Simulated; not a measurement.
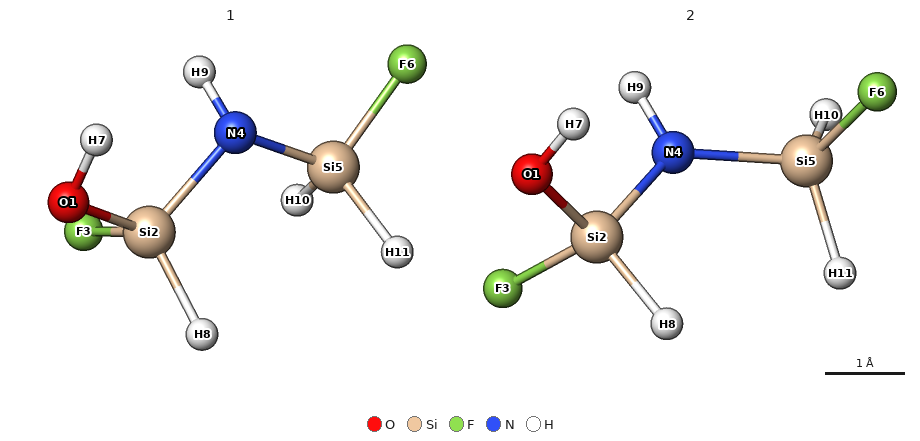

Two geometries of Si2NH5OF2 (coarse preliminary run), drawn at one scale. One is the start of a relaxation, the other its converged end. A ball-and-stick model, seen at a tilt.

Level of theory: RKS PBE-D4/def2-SVP. Settings: force threshold 0.03 eV/Å; at most 200 steps.

Which one is relaxed?

Structure 2 is the relaxed one. The start comes from a force field. The largest move after the best rigid fit is that of H10, 1.41 Å. By element the largest moves are H 1.41 Å, F 1.14 Å, N 0.80 Å, O 0.39 Å, Si 0.23 Å. Among the contacts that change: Si2–Si5 2.705 → 3.135 Å, N4–Si5 1.620 → 1.739 Å, Si2–N4 1.678 → 1.741 Å, O1–Si2 1.616 → 1.665 Å. Among the angles between lasting bonds that change: Si2–N4–Si5 110.2° → 128.6°, Si2–N4–H9 108.8° → 115.7°, Si5–N4–H9 109.9° → 115.7°. Among other motions, torsion angles change about O1–Si2 by about 35°. Over 13 accepted moves (14 points after the start) the energy falls by 1.110 eV. Largest force component: 2.9 eV/Å at the start, 0.019 eV/Å at the end. The line search rejected the trial step at point 9 of the run, counted from 0. The run took of the order of 50 core-seconds on a shared host.

Hardware: 2 threads of AMD EPYC 7R13. The machine was shared, and the program was a development build.
